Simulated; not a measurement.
## Equilibrium of InH3 + C2H4FI ⇌ InH2I + C2H5F at process temperatures

Gas-phase species: InH3 `[InH3]`, singlet; C2H4FI `CC(F)I`, singlet; InH2I `[InH2][I]`, singlet; C2H5F `CCF`, singlet. The partners trade H for I: In–H and C–I bonds give way to In–I and C–H.

The electronic reaction energy at CCSD(T)/def2-TZVPP is -199.6 kJ/mol. Shapes: PBE0-D4/def2-TZVP. Programs: an electronic-structure code. Enthalpy and entropy come from rigid-rotor, harmonic-oscillator sums on unscaled PBE0-D4/def2-TZVP wavenumbers, ideal gases at 1 bar; R ln 2 is added for the mirror twin of the chiral shape of C2H4FI. Symmetry numbers: InH3 6, C2H4FI 1, InH2I 2, C2H5F 1. R = 8.3145 J/(mol K).

| T (K) | ΔH (kJ/mol) | ΔS (J/(mol K)) |
| --- | --- | --- |
| 300 | -185.0 | +11.4 |
| 500 | ? | ? |
| 700 | -187.9 | +5.3 |

Q: Work out ln K at 300 and 700 K, and from these estimate it at 500 K.

A: 
1. 300 K: ΔG = -185.0 − 300 × (+11.4)/1000 = -188.4 kJ/mol; ln K = −ΔG/RT = +75.53.
2. 700 K: ΔG = -187.9 − 700 × (+5.3)/1000 = -191.6 kJ/mol; ln K = −ΔG/RT = +32.92.
3. Slope against 1000/T: (+32.92 − (+75.53))/(1.4286 − 3.3333) = +22.37, that is −ΔH/R with ΔH near -186 kJ/mol.
4. 500 K: ln K = +75.53 + (+22.37) × (2.0000 − 3.3333) = +45.70.

The full sums give ΔH = -186.3 kJ/mol, ΔS = +7.8 J/(mol K), ΔG = -190.2 kJ/mol and ln K = +45.75 at 500 K, so the line is off by -0.05 in ln K; without rounding the miss is -0.07, from the change of ΔH with temperature. The products are favoured over this whole range. An error of 10 kJ/mol in the energy moves ln K by 2.4 at 500 K. Soft modes are treated as harmonic, which can err either way at these temperatures; the lowest are those of C2H4FI (250 cm⁻¹), InH2I (199 cm⁻¹), C2H5F (256 cm⁻¹). Other reactions of these species are left aside. For atoms past krypton def2 sets carry core potentials with scalar relativity. Outer-core shells of I, In are correlated, in sets that cover them unevenly.

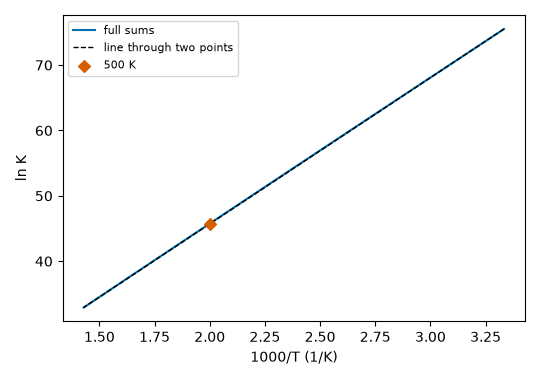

The van 't Hoff plot.

Wall times with 4 to 8 atoms in the input: CCSD(T)/def2-TZVPP single point (4 runs), 3.8 s to 3.1 min each; PBE0-D4/def2-TZVP vibrational analysis (4 runs), 18 s to 2.4 min each. They ran on 2 threads (processor not recorded). This isn't a like-for-like benchmark. The program was a development build.
